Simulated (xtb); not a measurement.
# CH7AlBGaSi (SMILES [BH2][Ga]1[CH2][SiH2][AlH]1): GFN1-xTB

Aim: the energy change on altering one bond length of CH7AlBGaSi at GFN1-xTB, from 2 runs. 

The calculation is run with xtb 6.7.1.

21 further runs of the same task are left out: 21 set aside as unsound or not needed.

## 1. The molecule

CH7AlBGaSi: 12 atoms, total charge 0, spin state singlet. SMILES: `[BH2][Ga]1[CH2][SiH2][AlH]1`. The shape comes from GFN2-xTB, which is rough for such elements, and wasn't checked as a minimum.

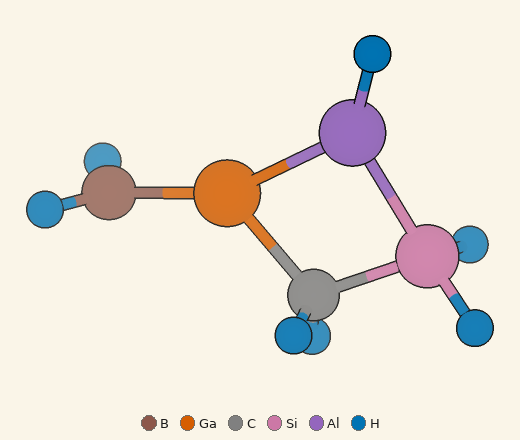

Viewed from a chosen angle; boron brown, gallium orange, carbon grey, silicon pink, aluminium purple, hydrogen blue.

## 2. Energy and gradient at GFN1-xTB

Contents of detailed.inp:

```
$chrg 0
$spin 0
$end
```

Contents of in.coord:

```
$coord angs
    -2.9932000     0.8485300     0.2011900  B
    -0.8780600     0.7394400     0.1477800  Ga
     0.2453200    -1.0308800     0.3253000  C
     2.0016500    -0.8228000    -0.4616500  Si
     1.5283200     1.5748600    -0.1721800  Al
    -3.5811500     1.1058100     1.1881400  H
    -3.6150600     0.8774800    -0.7990000  H
     0.3924300    -1.1663700     1.4102000  H
    -0.2480400    -1.9437200    -0.0205400  H
     2.9218300    -1.7756800     0.2086800  H
     1.8962400    -1.3715000    -1.8450100  H
     2.3297300     2.9648300    -0.1829100  H
$end
```

Run with:

```sh
xtb --gfn 1 --json --grad -I detailed.inp -- in.coord | tee in.out
```

The log of the run:

```text
* xtb version 6.7.1
[...]
          :  # basis functions                  52          :
[...]
          :  # electrons                        24          :
[...]
          :  Hamiltonian                  GFN1-xTB          :
[...]
          :  net charge                          0          :
          :  unpaired electrons                  0          :
[...]
   *** convergence criteria satisfied after 11 iterations ***
[...]
         ::                     SUMMARY                     ::
         :::::::::::::::::::::::::::::::::::::::::::::::::::::
         :: total energy             -11.601125687873 Eh    ::
         :: gradient norm              0.049393593951 Eh/a0 ::
         :: HOMO-LUMO gap              1.420439459380 eV    ::
         ::.................................................::
         :: SCC energy               -11.698904431014 Eh    ::
         :: -> electrostatic           0.012073747666 Eh    ::
         :: repulsion energy           0.102026948406 Eh    ::
         :: dispersion energy         -0.004248205265 Eh    ::
         :: halogen bond corr.         0.000000000000 Eh    ::
         :: add. restraining           0.000000000000 Eh    ::
         :: total charge              -0.000000000000 e     ::
         :::::::::::::::::::::::::::::::::::::::::::::::::::::
[...]
        12        2.0000           -0.3510669              -9.5530 (HOMO)
        13                         -0.2988667              -8.1326 (LUMO)
[...]
     #   Z sym  total        # sym  WBO       # sym  WBO       # sym  WBO
 ---------------------------------------------------------------------------
     1   5 B    3.024 --     2 Ga   0.944     6 H    0.903     7 H    0.901
                             5 Al   0.141     3 C    0.134
     2  31 Ga   2.760 --     1 B    0.944     3 C    0.706     5 Al   0.675
                             4 Si   0.148
     3   6 C    3.898 --     4 Si   1.097     9 H    0.909     8 H    0.875
                             2 Ga   0.706     1 B    0.134     5 Al   0.109
     4  14 Si   3.992 --     3 C    1.097    10 H    0.883    11 H    0.876
                             5 Al   0.824     2 Ga   0.148
     5  13 Al   2.646 --     4 Si   0.824    12 H    0.768     2 Ga   0.675
                             1 B    0.141     3 C    0.109
     6   1 H    0.981 --     1 B    0.903
     7   1 H    0.989 --     1 B    0.901
     8   1 H    0.993 --     3 C    0.875
[...]
          | TOTAL ENERGY              -11.601125687873 Eh   |
          | GRADIENT NORM               0.049393593951 Eh/α |
          | HOMO-LUMO GAP               1.420439459380 eV   |
           -------------------------------------------------
[...]
```

Standard error:

```text
normal termination of xtb
```

Run time: 0.06 s. Hardware: 1 thread of Intel Xeon Platinum 8259CL at 2.50GHz (Skylake/Cascade Lake), shared host.

## 3. The distorted shape at the same level

Contents of mol.xyz:

```xyz
12

B     -3.453285     1.324965    -0.133971
Ga    -1.338145     1.215875    -0.187381
C     -0.214765    -0.554445    -0.009861
Si     1.541565    -0.346365    -0.796811
Al     1.068235     2.051295    -0.507341
H     -4.041235     1.582245     0.852979
H     -4.075145     1.353915    -1.134161
H     -0.067655    -0.689935     1.075039
H     -0.708125    -1.467285    -0.355701
H      2.921830    -1.775680     0.208680
H      1.436155    -0.895065    -2.180171
H      1.869645     3.441265    -0.518071
```

Run with:

```sh
xtb mol.xyz --grad --gfn 1 > run.log 2> xtb.err
```

The log of the run:

```text
* xtb version 6.7.1
[...]
          :  # basis functions                  52          :
[...]
          :  # electrons                        24          :
[...]
          :  Hamiltonian                  GFN1-xTB          :
[...]
          :  net charge                          0          :
          :  unpaired electrons                  0          :
[...]
   *** convergence criteria satisfied after 12 iterations ***
[...]
         ::                     SUMMARY                     ::
         :::::::::::::::::::::::::::::::::::::::::::::::::::::
         :: total energy             -11.544346106920 Eh    ::
         :: gradient norm              0.075919482900 Eh/a0 ::
         :: HOMO-LUMO gap              1.378914843529 eV    ::
         ::.................................................::
         :: SCC energy               -11.634295870314 Eh    ::
         :: -> electrostatic           0.014449632424 Eh    ::
         :: repulsion energy           0.094568719061 Eh    ::
         :: dispersion energy         -0.004618955668 Eh    ::
         :: halogen bond corr.         0.000000000000 Eh    ::
         :: add. restraining           0.000000000000 Eh    ::
         :: total charge               0.000000000000 e     ::
         :::::::::::::::::::::::::::::::::::::::::::::::::::::
[...]
        12        2.0000           -0.3536628              -9.6237 (HOMO)
        13                         -0.3029886              -8.2447 (LUMO)
[...]
     #   Z sym  total        # sym  WBO       # sym  WBO       # sym  WBO
 ---------------------------------------------------------------------------
     1   5 B    3.022 --     2 Ga   0.942     6 H    0.903     7 H    0.900
                             5 Al   0.141     3 C    0.135
     2  31 Ga   2.786 --     1 B    0.942     3 C    0.709     5 Al   0.668
                             4 Si   0.157
     3   6 C    3.903 --     4 Si   1.082     9 H    0.911     8 H    0.875
                             2 Ga   0.709     1 B    0.135     5 Al   0.107
     4  14 Si   3.831 --     3 C    1.082    11 H    0.865     5 Al   0.832
                            10 H    0.743     2 Ga   0.157
     5  13 Al   2.691 --     4 Si   0.832    12 H    0.764     2 Ga   0.668
                             1 B    0.141     3 C    0.107
     6   1 H    0.980 --     1 B    0.903
     7   1 H    0.988 --     1 B    0.900
     8   1 H    0.995 --     3 C    0.875
[...]
          | TOTAL ENERGY              -11.544346106920 Eh   |
          | GRADIENT NORM               0.075919482900 Eh/α |
          | HOMO-LUMO GAP               1.378914843529 eV   |
           -------------------------------------------------
[...]
```

Standard error:

```text
normal termination of xtb
```

Run time: 0.064 s. Hardware: 1 thread of Intel Xeon Platinum 8259CL at 2.50GHz (Skylake/Cascade Lake), shared host.

## 4. Summary of results

At GFN1-xTB:

```
                                                           quantity          value
                                          first shape: total energy   -11.60113 Eh
                                         first shape: dipole moment         2.04 D
                                           first shape: HOMO energy       -9.55 eV
                                           first shape: LUMO energy       -8.13 eV
                                         first shape: HOMO–LUMO gap        1.42 eV
                                     first shape: dispersion energy  -11.15 kJ/mol
                              first shape: largest force on an atom     1.398 eV/Å
                                      distorted shape: total energy   -11.54435 Eh
                                     distorted shape: dipole moment         3.63 D
                                       distorted shape: HOMO energy       -9.62 eV
                                       distorted shape: LUMO energy       -8.24 eV
                                     distorted shape: HOMO–LUMO gap        1.38 eV
                                 distorted shape: dispersion energy  -12.13 kJ/mol
                          distorted shape: largest force on an atom     2.488 eV/Å
energy change with the Si4–H10 bond stretched from 1.485 to 2.227 Å       1.545 eV
```

What this shows: With the Si4–H10 bond stretched from 1.485 to 2.227 Å the energy rises by 1.55 eV (149 kJ/mol). The first shape isn't relaxed at this level, so the change isn't measured from a minimum. The largest force (first shape) is 1.40 eV/Å: the shape isn't a stationary point for this species at this level.
